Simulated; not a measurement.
# Dielectric response of CdF2 (111) films, part 2 of 5

Aim: the electronic and static ε of fluorite CdF2 (111) from films of several thicknesses in a field.

Plane-wave DFT, PBE, built-in PAW (the session's first sound run).

So far. Step 2 (Relaxing the slab, 6 atoms, units 2): The gap is 3.27 eV, with the valence edge 8.37 eV and the conduction edge 5.10 eV under the upper vacuum level.

### 3. Single point, 6 atoms, units 2, field 0.05 V/Å

A sawtooth potential applies the field, turning back in the middle of the vacuum. With the dipole correction the typed value is the field outside the slab. The induced dipole is small, so the SCF threshold is tight.

input.yaml reads:

```yaml
crystal:
  lattice:
    - [3.8113055512, 2.9e-09, 0.0]
    - [-1.9056527781, 3.3006874275, 0.0]
    - [0.0, 0.0, 22.6678769264]
  atoms:
    - { symbol: F, position: [0.6666666667, 0.3333333333, 0.3914088584] }
    - { symbol: Cd, position: [0.3333333333, 0.6666666667, 0.4283771534] }
    - { symbol: F, position: [0.0, 0.0, 0.464475567] }
    - { symbol: F, position: [0.3333333333, 0.6666666667, 0.5355244285] }
    - { symbol: Cd, position: [0.0, 0.0, 0.5716228494] }
    - { symbol: F, position: [0.6666666667, 0.3333333333, 0.6085911432] }
kpoints:
  mp_grid: { grid: [12, 12, 1] }
hamiltonian:
  xc: pbe
scf:
  occupations: { method: fixed }
  convergence: { dr2_threshold: 1.0e-10 }
efield:
  axis: 3
  dipole_correction: true
  ramp_position: 0.97
  ramp_width: 0.06
  amplitude: 0.05
output:
  write_potential: true
  write_density: true
  volumetric_format: npy
```

Launch:

```bash
> dft run input.yaml --threads 4 --pin off --max-ram 8192MiB --backend cpu --events-out ev --progress --plain --runs-dir out
```

Numbers of over 12 decimals in the logs are rounded to 6 here.

The log of the run:

```text
[...]
Crystal: 6 atoms, lattice volume = 285.160 Å³
Basis set: ecut = 420 eV, 5583 PW (Γ)
Bands: 41, of which v1, the nominal top of the filled ones, is band 34 counted from 1 (33 counted from 0)
Symmetry: 6 space group operations
k-points: 19 of 144 (time reversal used)
[...]
SCF iter   1: F=—  HF=-19747.830307 eV  |F-HF|=—  |Δ(HF+E_count)|=         —  Δρ=6.57e-2  dr2=1.25e1  ethr=3.10e-3  p=0.021 e·Å  D=1.35e-2 V/Å  ΔV_dip=-0.31 eV  dr2_dipole=1.03e-4  V_vac-E_F(+/−)=10.36/9.63 eV  ⟨swp⟩=5.0  Hψ=2599  notcnv=0  defer=94
[...]
SCF iter  12: F=-19743.923320 eV  HF=-19743.923320 eV  |F-HF|=1.24e-10  |Δ(HF+E_count)|=  6.11e-10  Δρ=2.44e-7  dr2=7.62e-11  ethr=1.00e-12  p=0.015 e·Å  D=9.41e-3 V/Å  ΔV_dip=-0.21 eV  dr2_dipole=2.18e-15  V_vac-E_F(+/−)=8.76/7.94 eV  ⟨swp⟩=14.5  Hψ=3344  notcnv=0
SCF 1 converged in 12 iterations: F = -19743.923320 eV  dr2 = 7.62e-11
[...]
SCF converged after 12 iterations
[...]
Free energy (F): -19743.923320 eV
[...]
Internal energy: -19743.923320 eV  (E = F + TS)
E sigma→0 (E₀):  -19743.923320 eV
Fermi energy:    -4.314993 eV
Dipole field:    D = 0.009411 V/Å  (p = 0.014831 e·Å, saw-weighted, corrected)
Work function:   not extracted (applied field tilts the vacuum); planar V_es + V_field profile in the machine report
[...]
--- Band table (eV; the first three rows and the last of 19) ---
  k-point 0: bands = [... 30 lower, -4.6006, -4.6006, -4.5350, -4.5350, -1.0488, 0.2684, 3.2100, 3.8398, ... 3 higher]
  k-point 1: bands = [... 30 lower, -4.6341, -4.5903, -4.5613, -4.5231, -0.8456, 0.3945, 3.3031, 3.9265, ... 3 higher]
  k-point 2: bands = [... 30 lower, -4.6856, -4.6022, -4.5642, -4.4865, -0.3067, 0.7501, 3.5756, 4.1790, ... 3 higher]
  k-point 18: bands = [... 30 lower, -4.5977, -4.5542, -4.5200, -4.4033, 2.7080, 2.7762, 6.0232, 6.0308, ... 3 higher]
```

Elapsed: 7.6 s, on 4 threads of Arm Neoverse V1, shared host; peak memory 0.65 GiB.

The column dr2 measures how far the density is from self-consistency, as an energy; F and HF (Harris–Foulkes) agree once it is small.

This step gave:

- gap on the k-mesh: 3.266 eV
- dipole along the normal: 0.01483 e·Å

The dipole is 0.0148 e·Å, and the gap on the mesh 3.266 eV.

### 4. Atoms held, 6 atoms, units 2, field -0.05 V/Å

Changes to input.yaml since step 3:

```diff
@@ -24,3 +24,3 @@
   ramp_width: 0.06
-  amplitude: 0.05
+  amplitude: -0.05
 output:
```

The log of the run:

```text
[...]
Crystal: 6 atoms, lattice volume = 285.160 Å³
Basis set: ecut = 420 eV, 5583 PW (Γ)
Bands: 41, of which v1, the nominal top of the filled ones, is band 34 counted from 1 (33 counted from 0)
Symmetry: 6 space group operations
k-points: 19 of 144 (time reversal used)
[...]
k-point 0: bands = [... 30 lower, -4.6006, -4.6006, -4.5350, -4.5350, -1.0488, 0.2684, 3.2100, 3.8398, ... 3 higher]
  k-point 1: bands = [... 30 lower, -4.6341, -4.5903, -4.5613, -4.5231, -0.8456, 0.3945, 3.3031, 3.9265, ... 3 higher]
  k-point 2: bands = [... 30 lower, -4.6856, -4.6022, -4.5642, -4.4865, -0.3067, 0.7501, 3.5756, 4.1790, ... 3 higher]
  k-point 18: bands = [... 30 lower, -4.5977, -4.5542, -4.5200, -4.4033, 2.7080, 2.7762, 6.0232, 6.0308, ... 3 higher]
[key lines of the parts left out:]
SCF converged after 12 iterations
Free energy (F): -19743.923320 eV
Fermi energy:    -4.314993 eV
Dipole field:    D = -0.009411 V/Å  (p = -0.014831 e·Å, saw-weighted, corrected)
```

Elapsed: 7.6 s, on 4 threads; peak memory 0.65 GiB; 30 s of CPU time.

The dipole is -0.0148 e·Å, and the gap on the mesh 3.266 eV.

### 5. Response with the atoms held, 6 atoms, units 2

This step: plane-wave DFT, PBE, built-in PAW; response to a field along the normal, atoms held.

The two fields give this film's response with the atoms held: the electronic part.

This step gave:

| Item | Value |
| --- | --- |
| equivalent conductor thickness p/(ε₀AE) | 4.267 Å |
| distance between the outer atoms | 4.923 Å |
| thickness | 6.224 Å |

Local field over the applied field, running mean. From the potentials at -0.05 and 0.05 V/Å; running mean over 3.112 Å, taken twice. The local field over applied field by z:

```csv
z (Å),local field over applied field
4,1.000
5,0.994
6,0.958
7,0.856
8,0.688
9,0.512
10,0.397
11,0.353
12,0.361
13,0.427
14,0.566
15,0.749
16,0.899
17,0.976
18,0.997
```

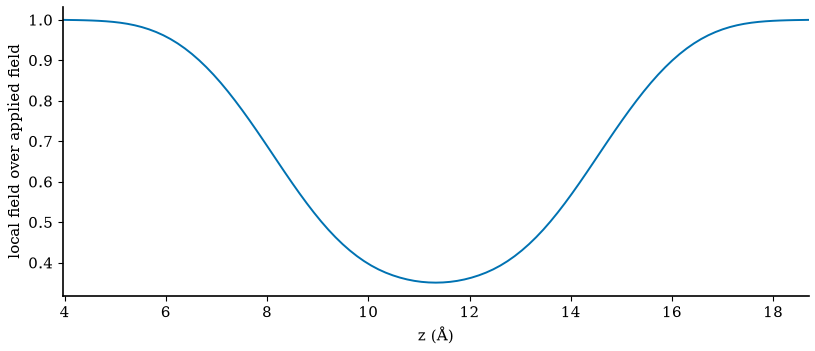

Local field over applied field, plotted against z.

The induced electron density oscillates, so the rows of the table below give means over windows of 1 Å about each position, cut where the curve ends. Its maxima inside the range that stand out by 2 % of the span (Å: e/Å³ per V/Å): 8.2: 0.00282, 8.9: 0.00242, 10.8: -1.1e-4, 11.6: 4.4e-4, 12.3: 0.00208, 14.0: -0.00166. Its minima: 8.6: 0.00166, 10.3: -0.00208, 11.1: -4.4e-4, 11.9: 1.1e-4, 13.7: -0.00242, 14.5: -0.00282.

Electrons, planar mean, per unit field. Table of induced electron density by z; means over each step:

```csv
z (Å),induced electron density (e/Å³ per V/Å)
4,2.2e-7
5,2.4e-6
6,3.5e-5
7,4.0e-4
8,0.00212
9,0.00165
10,-7.1e-4
11,-3.7e-4
12,9.5e-4
13,-1.7e-4
14,-0.00225
15,-0.00146
16,-1.9e-4
17,-1.5e-5
18,-9.5e-7
```

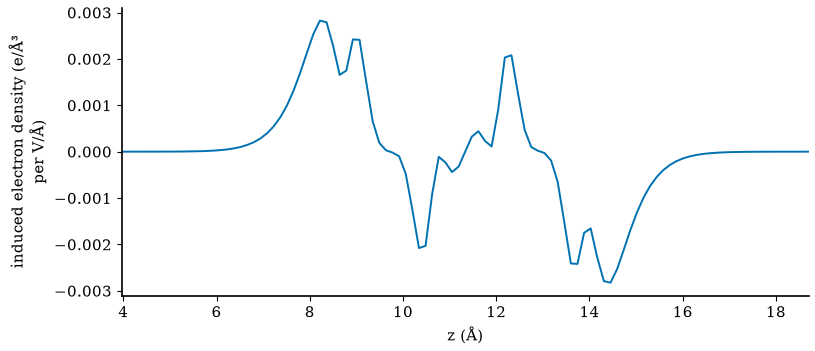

Induced electron density against z.

By hand: between -0.05 and 0.05 V/Å the dipole changes by 0.02966 e·Å, a slope of 0.2966 e·Å²/V. A perfect conductor of thickness t has p = ε₀AEt, so t = 180.95 × 0.2966 / 12.580 = 4.27 Å (e/ε₀ = 180.95 V·Å, A in Å²).

The induced dipole is that of a conductor 4.27 Å thick.

### 6. Relaxing in the field, 6 atoms, field 0.05 V/Å

This step: plane-wave DFT, PBE, built-in PAW.

Now the atoms may follow the field. A weak field makes forces of meV/Å to tens of meV/Å, so the force tolerance is set well below the usual one.

Changes to input.yaml since step 4:

```diff
@@ -24,3 +24,6 @@
   ramp_width: 0.06
-  amplitude: -0.05
+  amplitude: 0.05
+relax:
+  f_tol: 0.0006
+  max_steps: 70
 output:
```

The log of the run:

```text
[...]
Crystal: 6 atoms, lattice volume = 285.160 Å³
Basis set: ecut = 420 eV, 5583 PW (Γ), exchange–correlation on 54×54×320 points (8 copies of the dense FFT grid, shifted against one another)
Bands: 41, of which v1, the nominal top of the filled ones, is band 34 counted from 1 (33 counted from 0)
Symmetry: 6 space group operations
k-points: 19 of 144 (time reversal used)
[...]
SCF iter   1: F=—  HF=-19747.830046 eV  |F-HF|=—  |Δ(HF+E_count)|=         —  Δρ=6.57e-2  dr2=1.25e1  ethr=3.10e-3  p=0.021 e·Å  D=1.35e-2 V/Å  ΔV_dip=-0.31 eV  dr2_dipole=1.03e-4  V_vac-E_F(+/−)=10.36/9.63 eV  ⟨swp⟩=5.0  Hψ=2599  notcnv=0  defer=94
[...]
SCF iter  12: F=-19743.923284 eV  HF=-19743.923284 eV  |F-HF|=8.00e-11  |Δ(HF+E_count)|=  6.37e-10  Δρ=2.45e-7  dr2=7.64e-11  ethr=1.00e-12  p=0.015 e·Å  D=9.41e-3 V/Å  ΔV_dip=-0.21 eV  dr2_dipole=4.74e-16  V_vac-E_F(+/−)=8.76/7.94 eV  ⟨swp⟩=7.0  Hψ=4125  notcnv=0
SCF 1 converged in 12 iterations: F = -19743.923284 eV  dr2 = 7.64e-11
[...]
relax step   1: F+E_penalty+E_count = -19743.92328394 eV  Δ(F+E_penalty+E_count) = +0.000e0 eV  max|allowed force component| = 4.005e-2 eV/Å  Δτ_max = 0.0000 Å  (12 SCF iters, accepted)
[...]
SCF iter   9: F=-19743.923450 eV  HF=-19743.923450 eV  |F-HF|=3.64e-11  |Δ(HF+E_count)|=  2.36e-10  Δρ=7.05e-8  dr2=1.27e-11  ethr=1.00e-12  p=0.023 e·Å  D=1.45e-2 V/Å  ΔV_dip=-0.33 eV  dr2_dipole=1.01e-12  V_vac-E_F(+/−)=8.71/8.00 eV  ⟨swp⟩=6.5  Hψ=3707  notcnv=0
SCF 2 converged in 9 iterations: F = -19743.923450 eV  dr2 = 1.27e-11
relax step   2: F+E_penalty+E_count = -19743.92345043 eV  Δ(F+E_penalty+E_count) = -1.665e-4 eV  max|allowed force component| = 5.718e-3 eV/Å  Δτ_max = 0.0034 Å  (9 SCF iters, accepted)
SCF iter   1: F=—  HF=-19743.923393 eV  |F-HF|=—  |Δ(HF+E_count)|=         —  Δρ=3.76e-5  dr2=6.90e-6  ethr=1.91e-7  p=0.023 e·Å  D=1.45e-2 V/Å  ΔV_dip=-0.33 eV  dr2_dipole=2.10e-6  V_vac-E_F(+/−)=8.71/8.00 eV  ⟨swp⟩=2.4  Hψ=1334  notcnv=0  defer=95
[...]
SCF iter   6: F=-19743.923456 eV  HF=-19743.923456 eV  |F-HF|=2.18e-11  |Δ(HF+E_count)|=   1.00e-9  Δρ=2.22e-7  dr2=6.52e-11  ethr=1.00e-12  p=0.022 e·Å  D=1.38e-2 V/Å  ΔV_dip=-0.31 eV  dr2_dipole=3.91e-12  V_vac-E_F(+/−)=8.71/7.99 eV  ⟨swp⟩=5.5  Hψ=4404  notcnv=0
SCF 3 converged in 6 iterations: F = -19743.923456 eV  dr2 = 6.52e-11
relax step   3: F+E_penalty+E_count = -19743.92345625 eV  Δ(F+E_penalty+E_count) = -5.822e-6 eV  max|allowed force component| = 7.858e-5 eV/Å  Δτ_max = 0.0007 Å  (6 SCF iters, accepted)
NSCF: frozen V_eff on 19 k-points
the band table was solved once a step of the walk had ended and its energy, with any forces and stress, was formed, with the checks that follow a solve (4303 applications of the Hamiltonian). They found nothing against the state; the energy, forces and stress were not computed again (output.eigenvalues in the input reference)
[...]
SCF converged after 6 iterations
[...]
Free energy (F): -19743.923456 eV
[...]
Internal energy: -19743.923456 eV  (E = F + TS)
E sigma→0 (E₀):  -19743.923456 eV
Fermi energy:    -4.321116 eV
Dipole field:    D = 0.013783 V/Å  (p = 0.021720 e·Å, saw-weighted, corrected)
Work function:   not extracted (applied field tilts the vacuum); planar V_es + V_field profile in the machine report
[...]
--- Forces (eV/Å), atoms counted from 1 ---
  atom   1  F     -0.00000000    -0.00000000     0.00000720
  atom   2  Cd    -0.00000000    -0.00000000    -0.00000674
  atom   3  F      0.00000000     0.00000000    -0.00007771
  atom   4  F     -0.00000000    -0.00000000     0.00000744
  atom   5  Cd     0.00000000     0.00000000     0.00003651
  atom   6  F      0.00000000     0.00000000     0.00003850
  max |Σ_I F_I| component: 5.21e-6 eV/Å
--- Band table (eV; the first three rows and the last of 19) ---
  k-point 0: bands = [... 30 lower, -4.5751, -4.5751, -4.5608, -4.5608, -1.0478, 0.2679, 3.2195, 3.8608, ... 3 higher]
  k-point 1: bands = [... 30 lower, -4.6177, -4.5783, -4.5682, -4.5456, -0.8445, 0.3939, 3.3128, 3.9453, ... 3 higher]
  k-point 2: bands = [... 30 lower, -4.6937, -4.6080, -4.5491, -4.5018, -0.3054, 0.7493, 3.5856, 4.1916, ... 3 higher]
  k-point 18: bands = [... 30 lower, -4.5913, -4.5413, -4.5337, -4.4099, 2.7353, 2.7491, 6.0237, 6.0370, ... 3 higher]
--- Relaxed structure (3 steps of the walk, 3 accepted, 0 SCFs on fresh bases) ---
  F+E_penalty+E_count = -19743.92345625 eV   max|allowed force component| = 7.858e-5 eV/Å
  atoms:
    - { symbol: F, position: [0.666667, 0.333333, 0.391307] }
    - { symbol: Cd, position: [0.333333, 0.666667, 0.428504] }
    - { symbol: F, position: [0, 0, 0.464448] }
    - { symbol: F, position: [0.333333, 0.666667, 0.535497] }
    - { symbol: Cd, position: [0, 0, 0.571752] }
    - { symbol: F, position: [0.666667, 0.333333, 0.608492] }
```

The job ended after 15 s (4 threads; peak memory 0.62 GiB; 56 s of CPU time).

No atom moved by 0.005 Å in the relaxation.

Numbers from this step:

* gap on the k-mesh: 3.273 eV
* dipole along the normal: 0.02172 e·Å

The relaxation took 3 steps and lowered the energy by 1.7e-4 eV; the largest force on the free atoms ends at 7.9e-5 eV/Å.

The dipole is 0.0217 e·Å, and the gap on the mesh 3.273 eV.

### 7. Field on, atoms free, 6 atoms, field -0.05 V/Å

The opposite sign, again from the field-free geometry; the difference of the two cancels what relaxes without a field.

Changes to input.yaml since step 6:

```diff
@@ -24,3 +24,3 @@
   ramp_width: 0.06
-  amplitude: 0.05
+  amplitude: -0.05
 relax:
```

The log of the run:

```text
[...]
Crystal: 6 atoms, lattice volume = 285.160 Å³
Basis set: ecut = 420 eV, 5583 PW (Γ), exchange–correlation on 54×54×320 points (8 copies of the dense FFT grid, shifted against one another)
Bands: 41, of which v1, the nominal top of the filled ones, is band 34 counted from 1 (33 counted from 0)
Symmetry: 6 space group operations
k-points: 19 of 144 (time reversal used)
[...]
F+E_penalty+E_count = -19743.92345625 eV   max|allowed force component| = 7.938e-5 eV/Å
  atoms:
    - { symbol: F, position: [0.666667, 0.333333, 0.391508] }
    - { symbol: Cd, position: [0.333333, 0.666667, 0.428248] }
    - { symbol: F, position: [0, 0, 0.464503] }
    - { symbol: F, position: [0.333333, 0.666667, 0.535552] }
    - { symbol: Cd, position: [0, 0, 0.571496] }
    - { symbol: F, position: [0.666667, 0.333333, 0.608693] }
[key lines of the parts left out:]
SCF converged after 6 iterations
Free energy (F): -19743.923456 eV
Fermi energy:    -4.321116 eV
Dipole field:    D = -0.013783 V/Å  (p = -0.021721 e·Å, saw-weighted, corrected)
```

Elapsed: 15 s, on 4 threads; peak memory 0.62 GiB.

Hardly anything moved in the relaxation; the energy changed by under 0.2 meV an atom.

The relaxation took 3 steps and lowered the energy by 1.7e-4 eV; the largest force on the free atoms ends at 7.9e-5 eV/Å.

The dipole is -0.0217 e·Å, and the gap on the mesh 3.273 eV.

### 8. Response with the atoms relaxed, 6 atoms, units 2

This step: plane-wave DFT, PBE, built-in PAW; response to a field along the normal, atoms relaxed.

The two relaxed runs give the static response.

Numbers from this step:

```
equivalent conductor thickness p/(ε₀AE) : 6.249 Å
```

Local field over the applied field, running mean. From the potentials at -0.05 and 0.05 V/Å; running mean over 3.112 Å, taken twice. Table of local field over applied field by z:

```
z (Å)  local field over applied field
    4                           1.000
    5                           0.991
    6                           0.949
    7                           0.818
    8                           0.534
    9                           0.285
   10                          0.0863
   11                          0.0583
   12                          0.0619
   13                           0.117
   14                           0.379
   15                           0.627
   16                           0.892
   17                           0.957
   18                           0.997
```

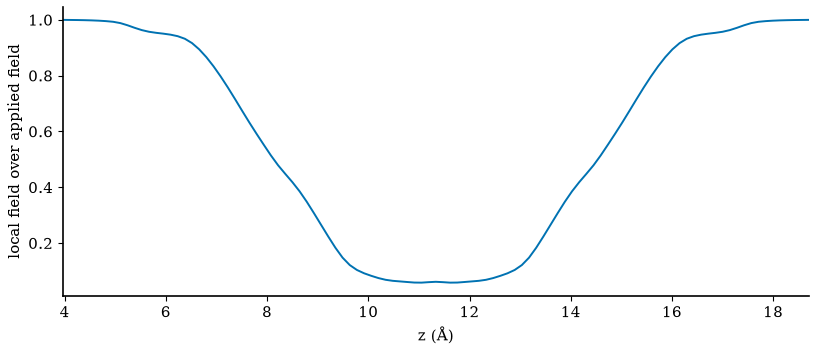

Local field over applied field, plotted against z.

The induced dipole is that of a conductor 6.25 Å thick.

### 9. Relaxing the slab, 9 atoms, units 3

This step: plane-wave DFT, PBE, built-in PAW.

System of this step: CdF2 (111), 3 units. The cell holds 9 atoms: 6 F and 3 Cd. Cell: a = 3.811 Å, b = 3.811 Å, c = 25.780 Å, α = 90.0°, β = 90.0°, γ = 120.0°. It derives from CdF2 (fluorite CdF2). Vacuum lies along c.

The next thickness, treated alike, so that differences show the interior and the faces cancel.

input.yaml reads:

```yaml
crystal:
  lattice:
    - [3.81130555, 0.0, 0.0]
    - [-1.90565278, 3.30068743, 0.0]
    - [0.0, 0.0, 25.7797948773]
  atoms:
    - { symbol: F, position: [0.66666667, 0.33333333, 0.3491106133] }
    - { symbol: Cd, position: [0.33333333, 0.66666667, 0.3792884906] }
    - { symbol: F, position: [0.0, 0.0, 0.409466368] }
    - { symbol: F, position: [0.33333333, 0.66666667, 0.4698221227] }
    - { symbol: Cd, position: [0.0, 0.0, 0.5] }
    - { symbol: F, position: [0.66666667, 0.33333333, 0.5301778773] }
    - { symbol: F, position: [0.0, 0.0, 0.590533632] }
    - { symbol: Cd, position: [0.66666667, 0.33333333, 0.6207115094] }
    - { symbol: F, position: [0.33333333, 0.66666667, 0.6508893867] }
kpoints:
  mp_grid: { grid: [12, 12, 1] }
hamiltonian:
  xc: pbe
scf:
  occupations: { method: fixed }
  convergence: { dr2_threshold: 1.0e-09 }
efield:
  axis: 3
  dipole_correction: true
  ramp_position: 0.97
  ramp_width: 0.06
relax:
  f_tol: 0.003
  max_steps: 100
output:
  eigenvalues: true
  write_potential: true
  write_density: true
  volumetric_format: npy
  elf: true
```

The log of the run:

```text
[...]
Crystal: 9 atoms, lattice volume = 324.308 Å³
Basis set: ecut = 420 eV, 6339 PW (Γ), exchange–correlation on 54×54×360 points (8 copies of the dense FFT grid, shifted against one another)
Bands: 62, of which v1, the nominal top of the filled ones, is band 51 counted from 1 (50 counted from 0)
Symmetry: 6 space group operations
[...]
- { symbol: F, position: [-2.7661234885476035e-18, 0, 0.405783] }
    - { symbol: F, position: [0.333333, 0.666667, 0.468173] }
    - { symbol: Cd, position: [0, 0, 0.500000] }
    - { symbol: F, position: [0.666667, 0.333333, 0.531827] }
    - { symbol: F, position: [2.7661234558091957e-18, 0, 0.594217] }
    - { symbol: Cd, position: [0.666667, 0.333333, 0.625968] }
    - { symbol: F, position: [0.333333, 0.666667, 0.658471] }
[key lines of the parts left out:]
SCF converged after 9 iterations
Free energy (F): -29616.086254 eV
Fermi energy:    -3.036423 eV
Dipole field:    D = 0.000000 V/Å  (p = 0.000000 e·Å, saw-weighted, corrected)
Work function:   Φ+ = 8.3792 eV   Φ− = 8.3793 eV
```

Elapsed: 78 s, on 4 threads; peak memory 0.91 GiB.

The steps of the relaxation:

```
step  energy less that of the first step (eV)  largest force component (eV/Å)
   1                                   0.0000                          0.2454
   2                                  -0.0571                          0.1378
   3                                  -0.0661                          0.0533
   4                                  -0.0677                          0.0082
   5                                  -0.0677                          0.0107
   6                                  -0.0677                          0.0011
```

The run keeps the 6 symmetry operations that it works with, so distortions that break them were not tested.

The atoms that moved most (Å):

```csv
atom,dx,dy,dz,length
F9,0.000,0.000,0.195,0.195
F1,0.000,0.000,-0.195,0.195
Cd8,0.000,0.000,0.136,0.136
Cd2,0.000,0.000,-0.136,0.136
F3,0.000,0.000,-0.095,0.095
F7,0.000,0.000,0.095,0.095
F4,0.000,0.000,-0.043,0.043
F6,0.000,0.000,0.043,0.043
```

The relaxation took 6 steps and lowered the energy by 0.068 eV; the largest force on the free atoms ends at 0.0011 eV/Å.

The gap is 3.19 eV, with the valence edge 8.38 eV and the conduction edge 5.19 eV under the upper vacuum level.

### 10. Atoms held, 9 atoms, units 3, field 0.05 V/Å

input.yaml reads:

```yaml
crystal:
  lattice:
    - [3.8113055512, 2.9e-09, 0.0]
    - [-1.9056527781, 3.3006874275, 0.0]
    - [0.0, 0.0, 25.7797948773]
  atoms:
    - { symbol: F, position: [0.6666666667, 0.3333333333, 0.3415294211] }
    - { symbol: Cd, position: [0.3333333333, 0.6666666667, 0.3740319784] }
    - { symbol: F, position: [0.0, 0.0, 0.4057829107] }
    - { symbol: F, position: [0.3333333333, 0.6666666667, 0.4681725912] }
    - { symbol: Cd, position: [0.0, 0.0, 0.4999999999] }
    - { symbol: F, position: [0.6666666667, 0.3333333333, 0.5318274087] }
    - { symbol: F, position: [0.0, 0.0, 0.5942170893] }
    - { symbol: Cd, position: [0.6666666667, 0.3333333333, 0.6259680217] }
    - { symbol: F, position: [0.3333333333, 0.6666666667, 0.658470579] }
kpoints:
  mp_grid: { grid: [12, 12, 1] }
hamiltonian:
  xc: pbe
scf:
  occupations: { method: fixed }
  convergence: { dr2_threshold: 1.0e-10 }
efield:
  axis: 3
  dipole_correction: true
  ramp_position: 0.97
  ramp_width: 0.06
  amplitude: 0.05
output:
  write_potential: true
  write_density: true
  volumetric_format: npy
```

The log of the run:

```text
[...]
Crystal: 9 atoms, lattice volume = 324.308 Å³
Basis set: ecut = 420 eV, 6339 PW (Γ)
Bands: 62, of which v1, the nominal top of the filled ones, is band 51 counted from 1 (50 counted from 0)
Symmetry: 6 space group operations
k-points: 19 of 144 (time reversal used)
[...]
k-point 0: bands = [... 47 lower, -3.3320, -3.3320, -3.2117, -3.2117, 0.1464, 0.9364, 2.3617, 4.6795, ... 7 higher]
  k-point 1: bands = [... 47 lower, -3.3532, -3.3187, -3.2388, -3.2002, 0.3605, 1.0931, 2.4644, 4.7708, ... 7 higher]
  k-point 2: bands = [... 47 lower, -3.3867, -3.2911, -3.2803, -3.1660, 0.9232, 1.5265, 2.7585, 5.0381, ... 7 higher]
  k-point 18: bands = [... 47 lower, -3.3176, -3.1985, -3.1501, -3.1061, 3.9744, 4.0998, 4.4963, 7.1712, ... 7 higher]
[key lines of the parts left out:]
SCF converged after 13 iterations
Free energy (F): -29616.087282 eV
Fermi energy:    -3.005951 eV
Dipole field:    D = 0.012353 V/Å  (p = 0.022140 e·Å, saw-weighted, corrected)
```

Elapsed: 16 s, on 4 threads; peak memory 0.91 GiB.

The dipole is 0.0221 e·Å, and the gap on the mesh 3.152 eV.

(Continued in part 3 of 5.)

[Logs are printed without paths, hosts, clocks, repeated set-up lines and the standing remarks that a program may print on its own settings, such as how far it seeks lower states.]

[Hosts, paths, dates, database ids (printed as entryN), source tags and the programs' standing remarks are cut or masked in the printed files.]

[Maps of the electrostatic potential energy from the program leave out the sawtooth potential of an applied field or a dipole correction, so their vacuum need not be flat; planar profiles and work functions include it.]
